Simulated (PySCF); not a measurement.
# CH₅BF₂SSi: a tour of settings, part 2 of 2

PySCF 2.14.0. Atoms count from 0.

## Step 4: Excited states and response: LDA/pcSseg-1

What the job is given:

```
{"job": {"kind": "uv", "xc": "LDA", "basis": "pcSseg-1", "nstates": 12, "ntriplets": 0, "tda": true, "scf": {"damp": 0.2}}, "charge": 0, "multiplicity": 1}
F     -0.976128     1.737804    -0.061040
B     -1.479327     0.567359    -0.415581
F     -2.201147     0.604157    -1.513349
C     -1.143479    -0.752029     0.359483
S      0.399031    -1.375598    -0.457923
Si     1.836582     0.152748     0.032589
H     -0.925957    -0.631166     1.418093
H     -1.868256    -1.550721     0.224934
H      1.602751     0.504552     1.427946
H      1.670665     1.293043    -0.857681
H      3.090690    -0.547479    -0.183435
```

With the program's defaults for keys left out, this is: TDA LDA/pcSseg-1, vertical, gas phase, core orbitals frozen in the response.

The program printed:

```text
damping 0.20 in the first 6 cycles
final grid: 96160 points
cycle   1  E = -948.9183211064  dE =  4.209e-01  |g| = 6.290e-01  |ddm| = 3.020e+00
cycle   2  E = -948.8964730667  dE =  2.185e-02  |g| = 7.726e-01  |ddm| = 8.807e-01
cycle   3  E = -948.8565233742  dE =  3.995e-02  |g| = 9.456e-01  |ddm| = 9.334e-01
cycle   4  E = -948.7576549155  dE =  9.887e-02  |g| = 1.233e+00  |ddm| = 1.185e+00
cycle   5  E = -948.6603089675  dE =  9.735e-02  |g| = 1.526e+00  |ddm| = 1.413e+00
cycle   6  E = -947.4723347943  dE =  1.188e+00  |g| = 3.062e+00  |ddm| = 2.775e+00
cycle   7  E = -946.1952330567  dE =  1.277e+00  |g| = 4.608e+00  |ddm| = 3.675e+00
cycle   8  E = -948.9205802868  dE = -2.725e+00  |g| = 6.117e-01  |ddm| = 1.636e+00
cycle   9  E = -948.9770892181  dE = -5.651e-02  |g| = 2.402e-01  |ddm| = 4.743e-01
cycle  10  E = -948.9882311204  dE = -1.114e-02  |g| = 6.827e-02  |ddm| = 2.331e-01
cycle  11  E = -948.9890673801  dE = -8.363e-04  |g| = 1.968e-02  |ddm| = 5.628e-02
cycle  12  E = -948.9891504796  dE = -8.310e-05  |g| = 6.954e-03  |ddm| = 2.746e-02
cycle  13  E = -948.9891615232  dE = -1.104e-05  |g| = 1.445e-03  |ddm| = 6.782e-03
cycle  14  E = -948.9891618759  dE = -3.527e-07  |g| = 5.207e-04  |ddm| = 1.403e-03
cycle  15  E = -948.9891619364  dE = -6.056e-08  |g| = 1.651e-04  |ddm| = 6.936e-04
cycle  16  E = -948.9891619433  dE = -6.867e-09  |g| = 5.284e-05  |ddm| = 2.685e-04
cycle  17  E = -948.9891619441  dE = -7.494e-10  |g| = 6.917e-06  |ddm| = 7.654e-05
converged SCF energy = -948.9891619441

Static polarisability (au): isotropic 66.694, principal 55.235 64.401 80.446

Singlet excitations
state   eV       nm        f      main configurations
  1   4.6084    269.0   0.02702   H->L 0.98
  2   5.1023    243.0   0.00240   H->L+1 0.99
  3   5.8889    210.5   0.01068   H->L+2 0.89
  4   6.3033    196.7   0.04535   H-1->L 0.86
  5   6.4885    191.1   0.01191   H->L+3 0.85, H-1->L+1 0.10
  6   6.7236    184.4   0.00966   H->L+4 0.90
  7   6.9980    177.2   0.04555   H->L+5 0.51, H-1->L+1 0.35
  8   7.1817    172.6   0.03826   H->L+5 0.40, H-1->L+1 0.22, H-2->L 0.14
  9   7.3166    169.5   0.14042   H-2->L 0.69, H-1->L+1 0.13
 10   7.3874    167.8   0.02437   H-3->L 0.89
 11   7.5367    164.5   0.00125   H-1->L+2 0.94
 12   7.7954    159.0   0.00564   H->L+6 0.83
```

Wall time 15 s (1 thread of Arm Neoverse V1, shared host); peak memory 0.47 GiB.

In short: HOMO -6.09 eV, LUMO -1.80 eV; lowest singlet 4.61 eV.

## Step 5: Shielding tensors: PBE0/pcSseg-1

Settings changed since step 4:

```diff
@@ -1,2 +1,2 @@
-{"job": {"kind": "uv", "xc": "LDA", "basis": "pcSseg-1", "nstates": 12, "ntriplets": 0, "tda": true, "scf": {"damp": 0.2}}, "charge": 0, "multiplicity": 1}
+{"job": {"kind": "nmr", "xc": "PBE0", "basis": "pcSseg-1", "pop": true, "scf": {"conv": 1e-07, "aux": "def2-universal-jkfit"}}, "charge": 0, "multiplicity": 1}
 F     -0.976128     1.737804    -0.061040
```

Level: GIAO PBE0/pcSseg-1 NMR shielding, non-relativistic, gas phase.

The program printed:

```text
final grid: 96160 points
cycle   1  E = -952.8262669820  dE =  4.766e-01  |g| = 6.117e-01  |ddm| = 2.948e+00
cycle   2  E = -952.7818008230  dE =  4.447e-02  |g| = 8.536e-01  |ddm| = 8.437e-01
cycle   3  E = -952.8891067268  dE = -1.073e-01  |g| = 4.743e-02  |ddm| = 4.556e-01
cycle   4  E = -952.8894880084  dE = -3.813e-04  |g| = 2.409e-02  |ddm| = 6.040e-02
cycle   5  E = -952.8896262183  dE = -1.382e-04  |g| = 4.681e-03  |ddm| = 2.529e-02
cycle   6  E = -952.8896319017  dE = -5.683e-06  |g| = 1.351e-03  |ddm| = 6.555e-03
cycle   7  E = -952.8896323333  dE = -4.316e-07  |g| = 3.899e-04  |ddm| = 1.838e-03
cycle   8  E = -952.8896323748  dE = -4.144e-08  |g| = 6.627e-05  |ddm| = 5.167e-04
converged SCF energy = -952.8896323748

GIAO shielding tensors (ppm)
atom      isotropic    diamagn.    paramagn.     s11        s22        s33       span
  0 F      252.220     469.719    -217.499    103.885    289.359    363.418    259.533
  1 B       77.041     192.863    -115.821     58.935     81.596     90.593     31.658
  2 F      254.389     466.282    -211.893    106.466    295.382    361.320    254.854
  3 C      174.182     256.116     -81.934    163.060    175.415    184.071     21.012
  4 S      722.293    1058.476    -336.184    570.455    685.403    911.020    340.564
  5 Si     399.405     879.708    -480.303    358.410    389.690    450.114     91.704
  6 H       29.928      31.912      -1.984     24.826     27.809     37.149     12.322
  7 H       29.701      30.219      -0.518     24.243     26.893     37.966     13.723
  8 H       27.237      29.750      -2.513     24.080     25.083     32.547      8.467
  9 H       27.081      29.378      -2.297     23.138     25.822     32.284      9.146
 10 H       27.193      28.861      -1.667     23.295     24.911     33.375     10.080
```

It took 14 s on 1 thread of Arm Neoverse V1, shared host; peak memory 0.63 GiB.

This run: δ C3 12.7, F0 -82.4, B1 23.0, S4 -219, H8 4.55, H6 1.90 ppm (means over like atoms).

## Step 6: NMR shieldings: mPW1PW91/ANO-RCC-VDZP

Settings changed since step 5:

```diff
@@ -1,2 +1,2 @@
-{"job": {"kind": "nmr", "xc": "PBE0", "basis": "pcSseg-1", "pop": true, "scf": {"conv": 1e-07, "aux": "def2-universal-jkfit"}}, "charge": 0, "multiplicity": 1}
+{"job": {"kind": "nmr", "xc": "mPW1PW91", "basis": "ANO-RCC-VDZP", "pop": false, "scf": {"level_shift": 0.1}}, "charge": 0, "multiplicity": 1}
 F     -0.976128     1.737804    -0.061040
```

Level: GIAO mPW1PW91/ANO-RCC-VDZP NMR shielding, non-relativistic, gas phase.

The program printed:

```text
final grid: 96160 points
cycle   1  E = -953.0607420800  dE =  5.366e-01  |g| = 6.525e-01  |ddm| = 4.242e+00
cycle   2  E = -953.0413229056  dE =  1.942e-02  |g| = 8.040e-01  |ddm| = 9.660e-01
cycle   3  E = -953.1475566600  dE = -1.062e-01  |g| = 7.849e-02  |ddm| = 4.060e-01
cycle   4  E = -953.1491898266  dE = -1.633e-03  |g| = 2.020e-02  |ddm| = 1.018e-01
cycle   5  E = -953.1493082144  dE = -1.184e-04  |g| = 4.130e-03  |ddm| = 2.384e-02
cycle   6  E = -953.1493121181  dE = -3.904e-06  |g| = 1.342e-03  |ddm| = 4.335e-03
cycle   7  E = -953.1493124725  dE = -3.544e-07  |g| = 3.514e-04  |ddm| = 1.333e-03
cycle   8  E = -953.1493124990  dE = -2.652e-08  |g| = 8.630e-05  |ddm| = 3.565e-04
cycle   9  E = -953.1493125013  dE = -2.329e-09  |g| = 2.673e-05  |ddm| = 1.305e-04
cycle  10  E = -953.1493125015  dE = -1.805e-10  |g| = 1.211e-05  |ddm| = 4.120e-05
level shift removed, Fock matrix diagonalised once more
converged SCF energy = -953.1493125015

GIAO shielding tensors (ppm)
atom      isotropic    diamagn.    paramagn.     s11        s22        s33       span
  0 F      271.525     470.028    -198.503    140.408    292.820    381.347    240.939
  1 B       81.178     199.800    -118.622     62.771     86.556     94.208     31.436
  2 F      283.213     465.580    -182.367    154.979    309.683    384.978    229.999
  3 C      177.749     241.351     -63.602    165.353    179.151    188.742     23.388
  4 S      752.801    1068.029    -315.228    598.905    721.690    937.807    338.902
  5 Si     463.133     887.860    -424.726    420.726    451.735    516.939     96.213
  6 H       29.830      31.239      -1.409     24.597     27.851     37.043     12.446
  7 H       29.829      29.778       0.051     24.435     27.233     37.820     13.386
  8 H       27.159      30.899      -3.740     24.155     24.940     32.381      8.226
  9 H       27.038      30.636      -3.598     23.223     25.740     32.152      8.929
 10 H       27.196      29.283      -2.088     23.455     25.066     33.067      9.611
```

It took 18 s on 1 thread of Arm Neoverse V1, shared host; peak memory 0.62 GiB.

Key values: σ C3 177.7, F0 277.4, B1 81.2, S4 753, H8 27.13, H6 29.83 ppm (means over like atoms).

## Step 7: Run by run: electronic excitations

Excitations and ground-state properties, with basis size and wall time:

```csv
run,lowest singlet (eV),brightest (eV),f,gap (eV),α (Å³),μ (D),functions,time
PBE0/def2-SVPD,5.09,6.87,0.046,6.50,10.93,1.71,177,24 s
LDA/pcSseg-1,4.61,7.32,0.140,4.29,9.88,1.68,141,15 s
```

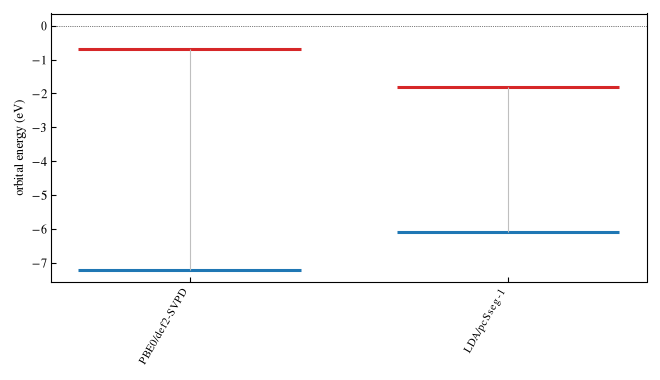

HOMO (blue) and LUMO (red) run by run.

## Step 8: Outcome

The summary covers parts 1 to 2.

```
                                                                 quantity                        value
                                   13C shifts against TMS (PBE0/pcSseg-1)                     12.7 ppm
   1H shifts against TMS (PBE0/pcSseg-1, means over atoms taken as alike)               4.55, 1.90 ppm
19F shifts against CFCl3 (PBE0/pcSseg-1, means over atoms taken as alike)                    -82.4 ppm
                              11B shifts against BF3·OEt2 (PBE0/pcSseg-1)                     23.0 ppm
                                   33S shifts against CS2 (PBE0/pcSseg-1)                     -219 ppm
                                  29Si shifts against TMS (PBE0/pcSseg-1)                    -50.3 ppm
                                    surface potential, least and greatest           -0.82 V and 1.70 V
                                          lowest singlet (PBE0/def2-SVPD)  5.09 eV (244 nm), f = 0.019
                                 brightest single state of those computed  state 5, 6.87 eV, f = 0.046
                                                           lowest triplet                      4.52 eV
                                              range of the lowest singlet              4.61 to 5.09 eV
```

**Reading.** Single values in the summary come from the first run of each kind that ended normally (PBE0/pcSseg-1; PBE0/def2-SVPD), which need not be the best level. At PBE0/pcSseg-1: The largest span, 341 ppm, is at S4, where the paramagnetic term is -336 ppm. By nearest atom (PBE0/pcSseg-1), the HOMO sits on S4 77 % and the LUMO on B1 30 %; S4 25 %. The first singlet state (HOMO→LUMO 0.96) lies at 5.09 eV and is weak; of the 6 states computed, the strongest absorption comes from state 5 at 6.87 eV. The lowest triplet lies 0.57 eV below the lowest singlet (triplets in Tamm-Dancoff, singlets in full TDDFT). The lowest singlet runs from 4.61 eV (LDA/pcSseg-1) to 5.09 eV (PBE0/def2-SVPD), while the orbital gap spans 4.29 to 6.50 eV. The lowest state need not be the same one in every run. The runs solved for a few states only, so the brightest column depends on that window.
